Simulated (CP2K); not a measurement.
# GeH2 (SMILES [H][Ge][H]) at MNDO

What is the energy change on altering one bond length of GeH2 at MNDO? Input form: an ASE script.

Program for the calculation: CP2K 2026.2.

1 further run of the same task is left out (set aside as unsound or not needed).

## 1. The molecule

GeH2 has 3 atoms, charge 0, and is taken as a singlet. As SMILES, `[H][Ge][H]`. Geometry: a GFN2-xTB relaxation, a rough one for these elements and not checked as a minimum.

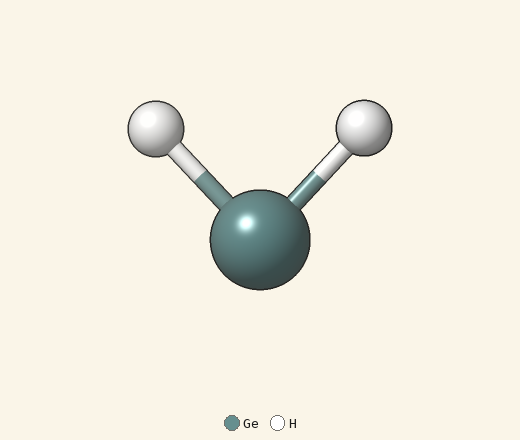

The structure, seen from a chosen angle (germanium teal, hydrogen white).

## 2. Energy and forces at MNDO

The input, molecule.xyz:

```xyz
3

Ge     0.004590    -0.009050    -0.781020
H      1.098840    -0.017820     0.398440
H     -1.103430     0.026870     0.382580
```

The input, cp2k_ase.py:

```python
import numpy as np
from ase.io import read
from ase.calculators.cp2k import CP2K

atoms = read("molecule.xyz")
atoms.set_cell([18.2, 16.0, 17.2])
atoms.center()
inp = """
&FORCE_EVAL
 METHOD Quickstep
 &DFT
  ! Quickstep
  &QS
   METHOD MNDO
   EPS_DEFAULT 1.0E-10
   &SE
    &COULOMB
     CUTOFF [angstrom] 50
     RC_RANGE [angstrom] 0
    &END COULOMB
    &EXCHANGE
     CUTOFF [angstrom] 50
     RC_RANGE [angstrom] 0
    &END EXCHANGE
   &END SE
  &END QS
  ! cluster boundary conditions
  &POISSON
   PERIODIC NONE
   POISSON_SOLVER ANALYTIC
  &END POISSON
  ! SCF settings
  &SCF
   SCF_GUESS ATOMIC
   EPS_SCF 1.0E-07
   MAX_SCF 100
   ADDED_MOS 2
   &DIAGONALIZATION
    ALGORITHM STANDARD
   &END DIAGONALIZATION
   &MIXING
    METHOD DIRECT_P_MIXING
    ALPHA 0.4
   &END MIXING
  &END SCF
  &PRINT
   &MOMENTS
    PERIODIC F
    REFERENCE COM
    MAX_MOMENT 1
   &END MOMENTS
   &MO ON
    ENERGIES T
    OCCUPATION_NUMBERS T
    NDIGITS 6
    &EACH
     QS_SCF 0
    &END EACH
    ADD_LAST NUMERIC
   &END MO
   &HIRSHFELD OFF
   &END HIRSHFELD
  &END PRINT
 &END DFT
 ! structure
 &SUBSYS
 &END SUBSYS
&END FORCE_EVAL
"""
cp2k = CP2K(command="cp2k.psmp -s", label="gas", inp=inp, basis_set=None, basis_set_file=None, potential_file=None, pseudo_potential=None, xc=None, cutoff=None, max_scf=None, charge=None, uks=False,
            force_eval_method=None, print_level="LOW", poisson_solver=None, stress_tensor=False)
atoms.calc = cp2k
print("E / eV:", round(atoms.get_potential_energy(), 6))
forces = atoms.get_forces()
print(np.array2string(forces, precision=5, suppress_small=True))
print("largest force / (eV/A): %.4f" % np.linalg.norm(forces, axis=1).max())
```

Started as:

```
$ OMP_NUM_THREADS=1 python cp2k_ase.py
```

Output:

```text
E / eV: -105.90822
[[-0.00834  0.03667  3.18324]
 [-1.00368  0.00205 -1.60439]
 [ 1.01202 -0.03873 -1.57885]]
largest force / (eV/A): 3.1835
```

gas.out:

```text
CP2K| version string:                                       CP2K version 2026.2
 CP2K| Input file name                                                   gas.inp

 GLOBAL| Basis set file name                                           BASIS_SET
 GLOBAL| Potential file name                                           POTENTIAL
 GLOBAL| Coordinate file name                                      __STD_INPUT__
 GLOBAL| Method name                                                        CP2K
 GLOBAL| Project name                                                        gas
 GLOBAL| Run type                                                   ENERGY_FORCE
 GLOBAL| FFT library                                                       FFTW3
 GLOBAL| Diagonalization library                                       ScaLAPACK
 GLOBAL| Global print level                                                  LOW
 GLOBAL| Total number of message passing processes                             1
 GLOBAL| Number of threads for this process                                    1
 GLOBAL| CPU model name                                                  UNKNOWN

 GENERATE|  Preliminary Number of Bonds generated:                             0
 GENERATE|  Achieved consistency in connectivity generation.

 *** WARNING in qs_kind_types.F:2264 :: Information provided in the input ***
 *** file regarding BASIS for KIND <Ge> will be ignored!                  ***

 *** WARNING in qs_kind_types.F:2264 :: Information provided in the input ***
 *** file regarding BASIS for KIND <H> will be ignored!                   ***

                                   2008 - 2015

 SEMIEMPIRICAL|                             Coulomb Integral cutoff/taper values
 SEMIEMPIRICAL| Cutoff [a.u.]                                             94.486
 SEMIEMPIRICAL| Taper  [a.u.]                                             94.486
 SEMIEMPIRICAL| Range  [a.u.]                                              0.000

 SEMIEMPIRICAL|                            Exchange Integral cutoff/taper values
 SEMIEMPIRICAL| Cutoff [a.u.]                                             94.486
 SEMIEMPIRICAL| Taper  [a.u.]                                             94.486
 SEMIEMPIRICAL| Range  [a.u.]                                              0.000

 TOTAL NUMBERS AND MAXIMUM NUMBERS

  Total number of            - Atomic kinds:                                   2
                             - Atoms:                                          3
                             - Shell sets:                                     4
                             - Shells:                                         4
                             - Primitive Cartesian functions:                 24
                             - Cartesian basis functions:                      6
                             - Spherical basis functions:                      6

  Maximum angular momentum of the orbital basis functions:                     1

 SCF PARAMETERS         Density guess:                                    ATOMIC
                        --------------------------------------------------------
                        max_scf:                                             100
                        max_scf_history:                                       0
                        max_diis:                                              4
                        --------------------------------------------------------
                        eps_scf:                                        1.00E-07
                        eps_scf_history:                                0.00E+00
                        eps_diis:                                       1.00E-01
                        eps_eigval:                                     1.00E-05
                        --------------------------------------------------------
                        level_shift [a.u.]:                             0.000000
                        added MOs                                         2    0
                        --------------------------------------------------------
                        Mixing method:                           DIRECT_P_MIXING
                        --------------------------------------------------------
                        No outer SCF

 Extrapolation method: initial_guess

 Number of electrons:                                                          6
 Number of occupied orbitals:                                                  3
 Number of molecular orbitals:                                                 5

 Number of orbital functions:                                                  6
 Number of independent orbital functions:                                      6

 SCF WAVEFUNCTION OPTIMIZATION

  Step     Update method      Time    Convergence         Total energy    Change
  ------------------------------------------------------------------------------
     1 P_Mix/Diag. 0.40E+00    0.0     0.99964737        -2.9599961028 -2.96E+00
     2 P_Mix/Diag. 0.40E+00    0.0     0.59980648        -3.2218324537 -2.62E-01
     3 P_Mix/Diag. 0.40E+00    0.0     0.35989390        -3.4493590204 -2.28E-01
     4 P_Mix/Diag. 0.40E+00    0.0     0.21594319        -3.6114790041 -1.62E-01
     5 P_Mix/Diag. 0.40E+00    0.0     0.12957105        -3.7180970433 -1.07E-01
     6 P_Mix/Diag. 0.40E+00    0.0     0.07774665        -3.7855087764 -6.74E-02
     7 DIIS/Diag.  0.26E-02    0.0     0.08398434        -3.8272431394 -4.17E-02
     8 DIIS/Diag.  0.14E-02    0.0     0.00258141        -3.8920353709 -6.48E-02
     9 DIIS/Diag.  0.18E-02    0.0     0.00812336        -3.8920250885  1.03E-05
    10 DIIS/Diag.  0.10E-02    0.0     0.00187151        -3.8920471551 -2.21E-05
    11 DIIS/Diag.  0.65E-03    0.0     0.00513218        -3.8920519558 -4.80E-06
    12 DIIS/Diag.  0.32E-05    0.0     0.00001868        -3.8920556317 -3.68E-06
    13 DIIS/Diag.  0.27E-07    0.0     0.00000007        -3.8920556317 -3.72E-11

  *** SCF run converged in    13 steps ***

  Core-core repulsion energy [eV]:                             64.91275297204568
  Core Hamiltonian energy [eV]:                              -136.87294326581625
  Two-electron integral energy [eV]:                          -67.89605898366838
  Electronic energy [eV]:                                    -170.82097275765042

  Total energy [eV]:                                         -105.90821978560477

  Atomic reference energy [eV]:                               108.46129578207295
  Heat of formation [kcal/mol]:                                58.87533579970970

 MO| EIGENVALUES AND OCCUPATION NUMBERS
 MO|
 MO|  Index      Eigenvalue [a.u.]        Eigenvalue [eV]             Occupation
 MO|      1              -0.521575             -14.192777               2.000000
 MO|      2              -0.376814             -10.253617               2.000000
 MO|      3              -0.280773              -7.640215               2.000000
 MO|      4               0.009499               0.258480               0.000000
 MO|      5               0.080453               2.189228               0.000000
 MO| Sum:                                                               6.000000
 MO| E(Fermi):           -0.280773 a.u.         -7.640215 eV
 MO| Band gap:            0.290272 a.u.          7.898695 eV

 SE_DIPOLE| Dipole type                                             non-periodic
 SE_DIPOLE| Moment [a.u.]          -0.00346908       0.00891351       0.77110954
 SE_DIPOLE| Moment [Debye]         -0.00881751       0.02265588       1.95996477
 SE_DIPOLE| Derivative [a.u.]       0.00000000       0.00000000       0.00000000

 ENERGY| Total FORCE_EVAL ( QS ) energy [hartree]             -3.892055631712661

 -------------------------------------------------------------------------------
 -                                                                             -
 -                                T I M I N G                                  -
 -                                                                             -
 -------------------------------------------------------------------------------
 SUBROUTINE                       CALLS  ASD         SELF TIME        TOTAL TIME
                                MAXIMUM       AVERAGE  MAXIMUM  AVERAGE  MAXIMUM
 CP2K                                 1  1.0    0.037    0.037    0.059    0.059
 qs_forces                            1  2.0    0.000    0.000    0.013    0.013
 qs_energies                          1  3.0    0.000    0.000    0.012    0.012
 scf_env_do_scf                       1  4.0    0.000    0.000    0.011    0.011
 scf_env_do_scf_inner_loop           13  5.0    0.000    0.000    0.011    0.011
 qs_scf_new_mos                      13  6.0    0.000    0.000    0.008    0.008
 read_input                           1  2.0    0.004    0.004    0.006    0.006
 calculate_dm_sparse                 13  7.0    0.000    0.000    0.005    0.005
 cp_dbcsr_plus_fm_fm_t               13  8.0    0.000    0.000    0.005    0.005
 dbcsr_multiply_generic              13  9.0    0.000    0.000    0.004    0.004
 qs_init_subsys                       1  2.0    0.000    0.000    0.002    0.002
 rebuild_ks_matrix                   14  6.8    0.000    0.000    0.002    0.002
 build_se_fock_matrix                14  7.8    0.000    0.000    0.002    0.002
 qs_ks_update_qs_env                 13  6.0    0.000    0.000    0.002    0.002
 make_m2s                            26 10.0    0.000    0.000    0.002    0.002
 -------------------------------------------------------------------------------

 -------------------------------------------------------------------------------
```

Wall time 0.7 s (1 thread of Arm Neoverse V2, shared host).

[end of part 1 of 2]
